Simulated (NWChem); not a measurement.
## C$_{2}$H$_{4}$GaN: single-point calculation (part 1 of 3)

The run: single-point calculation of C$_{2}$H$_{4}$GaN. Method and program: BP86/LANL2DZ, RKS, dispersion D2, core potentials LANL2DZ (NWChem 7.3.0).

The geometry comes from this level: PBE0-D4/def2-TZVP.

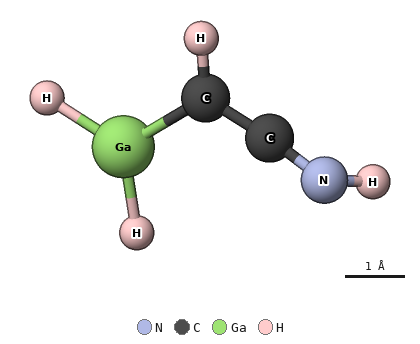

Figure 1. The structure as given in the input (ball-and-stick view, seen at a tilt). Sticks mark near contacts. Bond lengths as drawn: C–C 1.31 Å, C–Ga 1.93 Å, C–H 1.08 Å, C–N 1.21 Å, Ga–H 1.56 Å and H–N 1.01 Å.

**Input file**
```
start geom
title "C2H4GaN energy"
memory stack 880 mb heap 220 mb global 1100 mb
charge 0

geometry units angstrom noautosym nocenter noautoz
 load geom.xyz
end

basis spherical bse
 * library LANL2DZ
end

ecp bse
 Ga library LANL2DZ
end

dft
 xc becke88 perdew86
 disp vdw 2
 grid medium
 convergence energy 1e-06
 maxiter 100
 mulliken
end

esp
 restrain
 recalculate
end

task dft energy
task esp
```

**File geom.xyz**
```
8
C2H4GaN energy
N      0.336900     2.061700    -0.854600
C      0.365600     1.114900    -0.096000
C      0.472300     0.025700     0.622800
Ga    -0.381300    -1.593600     0.007200
H     -0.411400     2.740600    -0.770200
H      1.040500     0.073900     1.545200
H     -0.231900    -2.886400     0.876300
H     -1.190600    -1.536800    -1.330700
```

Hardware: 1 thread of Intel Xeon (Emerald Rapids), 16 GiB of memory available, shared host.

Launch command:
```bash
nwchem geom.nw > geom.out
```

**What the program printed**
```
Northwest Computational Chemistry Package (NWChem) 7.3.0
             --------------------------------------------------------

           Job information
           ---------------

    nwchem branch   = 7.3.0
    use scalapack   = T
    input           = geom.nw
    prefix          = geom.
    data base       = ./geom.db
    status          = startup
    nproc           =        1

           Memory information
           ------------------

    heap     =     28835836 doubles =      220.0 Mbytes
    stack    =    115343361 doubles =      880.0 Mbytes
    global   =    144179200 doubles =     1100.0 Mbytes (distinct from heap & stack)
    total    =    288358397 doubles =     2200.0 Mbytes
    verify   = yes
    hardfail = no

           Directory information
           ---------------------

  0 permanent = .
  0 scratch   = .

                                NWChem Input Module
                                -------------------

                                  C2H4GaN energy
                                  --------------

 Scaling coordinates for geometry "geometry" by  1.889725989
 (inverse scale =  0.529177249)

                             Geometry "geometry" -> ""
                             -------------------------

 Output coordinates in angstroms (scale by  1.889725989 to convert to a.u.)

  No.       Tag          Charge          X              Y              Z
 ---- ---------------- ---------- -------------- -------------- --------------
    1 N                    7.0000     0.33690000     2.06170000    -0.85460000
    2 C                    6.0000     0.36560000     1.11490000    -0.09600000
    3 C                    6.0000     0.47230000     0.02570000     0.62280000
    4 Ga                  31.0000    -0.38130000    -1.59360000     0.00720000
    5 H                    1.0000    -0.41140000     2.74060000    -0.77020000
    6 H                    1.0000     1.04050000     0.07390000     1.54520000
    7 H                    1.0000    -0.23190000    -2.88640000     0.87630000
    8 H                    1.0000    -1.19060000    -1.53680000    -1.33070000

      Atomic Mass
      -----------

      N                 14.003070
      C                 12.000000
      Ga                68.925700
      H                  1.007825

 Effective nuclear repulsion energy (a.u.)     206.7591009782

            Nuclear Dipole moment (a.u.)
            ----------------------------
        X                 Y               Z
 ---------------- ---------------- ----------------
    -9.8794874683   -56.1906243252    -4.3040399116

            XYZ format geometry
            -------------------
     8
 geometry
 N                     0.33690000     2.06170000    -0.85460000
 C                     0.36560000     1.11490000    -0.09600000
 C                     0.47230000     0.02570000     0.62280000
 Ga                   -0.38130000    -1.59360000     0.00720000
 H                    -0.41140000     2.74060000    -0.77020000
 H                     1.04050000     0.07390000     1.54520000
 H                    -0.23190000    -2.88640000     0.87630000
 H                    -1.19060000    -1.53680000    -1.33070000

 ==============================================================================
                                internuclear distances
 ------------------------------------------------------------------------------
       center one      |      center two      | atomic units |  angstroms
 ------------------------------------------------------------------------------
    2 C                |   1 N                |     2.29330  |     1.21356
    3 C                |   2 C                |     2.47433  |     1.30936
    4 Ga               |   3 C                |     3.64953  |     1.93125
    5 H                |   1 N                |     1.91598  |     1.01389
    6 H                |   3 C                |     2.04928  |     1.08443
    7 H                |   4 Ga               |     2.95728  |     1.56492
    8 H                |   4 Ga               |     2.95678  |     1.56466
 ------------------------------------------------------------------------------
                         number of included internuclear distances:          7
 ==============================================================================

 ==============================================================================
                                 internuclear angles
 ------------------------------------------------------------------------------
        center 1       |       center 2       |       center 3       |  degrees
 ------------------------------------------------------------------------------
    2 C                |   1 N                |   5 H                |   119.20
    1 N                |   2 C                |   3 C                |   173.77
    2 C                |   3 C                |   4 Ga               |   119.11
    2 C                |   3 C                |   6 H                |   118.21
    4 Ga               |   3 C                |   6 H                |   122.68
    3 C                |   4 Ga               |   7 H                |   118.26
    3 C                |   4 Ga               |   8 H                |   118.08
    7 H                |   4 Ga               |   8 H                |   123.66
 ------------------------------------------------------------------------------
                            number of included internuclear angles:          8
 ==============================================================================

 Summary of "ao basis" -> "" (spherical)
 ------------------------------------------------------------------------------
       Tag                 Description            Shells   Functions and Types
 ---------------- ------------------------------  ------  ---------------------
 *                          LANL2DZ                   on all atoms

                 ECP       "ecp basis" -> "" (cartesian)
                -----
  [basis functions not shown]

                                 NWChem DFT Module
                                 -----------------

                                  C2H4GaN energy

                      Basis "ao basis" -> "ao basis" (spherical)
                      -----
  [basis functions not shown]

 Summary of "ao basis" -> "ao basis" (spherical)
 ------------------------------------------------------------------------------
       Tag                 Description            Shells   Functions and Types
 ---------------- ------------------------------  ------  ---------------------
 N                          LANL2DZ                  5        9   3s2p
 C                          LANL2DZ                  5        9   3s2p
 Ga                         LANL2DZ                  4        8   2s2p
 H                          LANL2DZ                  2        2   2s

 Summary of "ao basis" -> "ao basis" (spherical)
 ------------------------------------------------------------------------------
       Tag                 Description            Shells   Functions and Types
 ---------------- ------------------------------  ------  ---------------------
 N                          LANL2DZ                  5        9   3s2p
 C                          LANL2DZ                  5        9   3s2p
 Ga                         LANL2DZ                  4        8   2s2p
 H                          LANL2DZ                  2        2   2s

  Caching 1-el integrals

            General Information
            -------------------
          SCF calculation type: DFT
          Wavefunction type:  closed shell.
          No. of atoms     :     8
          No. of electrons :    26
           Alpha electrons :    13
            Beta electrons :    13
          Charge           :     0
          Spin multiplicity:     1
          Use of symmetry is: off; symmetry adaption is: off
          Maximum number of iterations: 100
          AO basis - number of functions:    43
                     number of shells:    27
          Convergence on energy requested:  1.00D-06
          Convergence on density requested:  1.00D-05
          Convergence on gradient requested:  5.00D-04

              XC Information
              --------------
                    Becke 1988 Exchange Functional  1.000
                Perdew 1981 Correlation Functional  1.000 local
                Perdew 1986 Correlation Functional  1.000 non-local

             Grid Information
             ----------------
          Grid used for XC integration:  medium
          Radial quadrature: Mura-Knowles
          Angular quadrature: Lebedev.
          Tag              B.-S. Rad. Rad. Pts. Rad. Cut. Ang. Pts.
          ---              ---------- --------- --------- ---------
          N                   0.65       49          12.0       434
          C                   0.70       49          11.0       434
          Ga                  1.30      112          10.0       590
          H                   0.35       45          13.0       434
          Grid pruning is: on
          Number of quadrature shells:   439
          Spatial weights used:  Erf1

          Convergence Information
          -----------------------
          Convergence aids based upon iterative change in
          total energy or number of iterations.
          Levelshifting, if invoked, occurs when the
          HOMO/LUMO gap drops below (HL_TOL):  1.00D-02
          DIIS, if invoked, will attempt to extrapolate
          using up to (NFOCK): 10 stored Fock matrices.

                    Damping( 0%)  Levelshifting(0.5)       DIIS
                  --------------- ------------------- ---------------
          dE  on:    start            ASAP                start
          dE off:    2 iters        100 iters           100 iters

      Screening Tolerance Information
      -------------------------------
          Density screening/tol_rho:  1.00D-10
          AO Gaussian exp screening on grid/accAOfunc:  14
          CD Gaussian exp screening on grid/accCDfunc:  20
          XC Gaussian exp screening on grid/accXCfunc:  20
          Schwarz screening/accCoul:  1.00D-08

      Dispersion Parameters
      ---------------------

          s6 scale factor :        1.050000000000
              vdW contrib :       -0.003914548072

      Superposition of Atomic Density Guess
      -------------------------------------

 Sum of atomic energies:        -133.85135773

      Non-variational initial energy
      ------------------------------

 Total energy =    -135.096822
 1-e energy   =    -325.421316
 2-e energy   =     116.182851
 HOMO         =      -0.281392
 LUMO         =      -0.008243

   Time after variat. SCF:      0.1

     ---------------------------------------------
      Total Density - Mulliken Population Analysis
     ---------------------------------------------

    Atom       Charge   Shell Charges
 -----------   ------   -------------------------------------------------------
    1 N    7     7.68   2.00  0.91  0.71  3.12  0.94
    2 C    6     5.47   2.00  0.80  0.31  2.05  0.30
    3 C    6     7.01   2.00  0.80  0.69  2.74  0.78
    4 Ga   3     2.27   0.29  0.87  0.79  0.32
    5 H    1     0.59   0.39  0.20
    6 H    1     0.68   0.43  0.25
    7 H    1     1.15   0.45  0.69
    8 H    1     1.15   0.46  0.69
   Time prior to 1st pass:      0.1

 Grid_pts file          = ./geom.gridpts.0
 Record size in doubles =  12289        No. of grid_pts per rec  =   3070
 Max. records in memory =     94        Max. recs in file   = *********

           Memory utilization after 1st SCF pass:
           Heap Space remaining (MW):        0.00                 460
          Stack Space remaining (MW):      115.34           115342908

   convergence    iter        energy       DeltaE   RMS-Dens  Diis-err    time
 ---------------- ----- ----------------- --------- --------- ---------  ------
 d= 0,ls=0.0,diis     1   -135.3004734761 -2.09D+02  2.89D-02  4.44D-01     0.6
 d= 0,ls=0.0,diis     2   -135.1539022739  1.47D-01  2.13D-02  1.70D+00     0.9
 d= 0,ls=0.0,diis     3   -135.3391865568 -1.85D-01  1.10D-02  1.77D-01     1.2
 d= 0,ls=0.0,diis     4   -135.3480289592 -8.84D-03  5.86D-03  9.64D-02     1.6
 d= 0,ls=0.0,diis     5   -135.3623307933 -1.43D-02  8.18D-04  5.01D-04     1.9
  Resetting Diis
 d= 0,ls=0.0,diis     6   -135.3624236375 -9.28D-05  2.23D-04  5.67D-05     2.2
 d= 0,ls=0.0,diis     7   -135.3624358671 -1.22D-05  1.29D-04  4.80D-06     2.5
 d= 0,ls=0.0,diis     8   -135.3624336582  2.21D-06  8.47D-05  1.92D-05     2.9
 d= 0,ls=0.0,diis     9   -135.3624365562 -2.90D-06  2.22D-05  1.64D-06     3.2
 d= 0,ls=0.0,diis    10   -135.3624367749 -2.19D-07  3.13D-06  1.62D-08     3.6

         Total DFT energy =     -135.362436774944
      One electron energy =     -327.953506172495
           Coulomb energy =      138.361686667642
    Exchange-Corr. energy =      -19.908345744720
 Nuclear repulsion energy =       74.141643022700

    Dispersion correction =       -0.003914548072
```

The NWChem run behind this (8 atoms in its input) took 4.5 s (wall time) on one thread of Intel Xeon Platinum 8559C (Emerald Rapids). The machine was shared with other jobs.
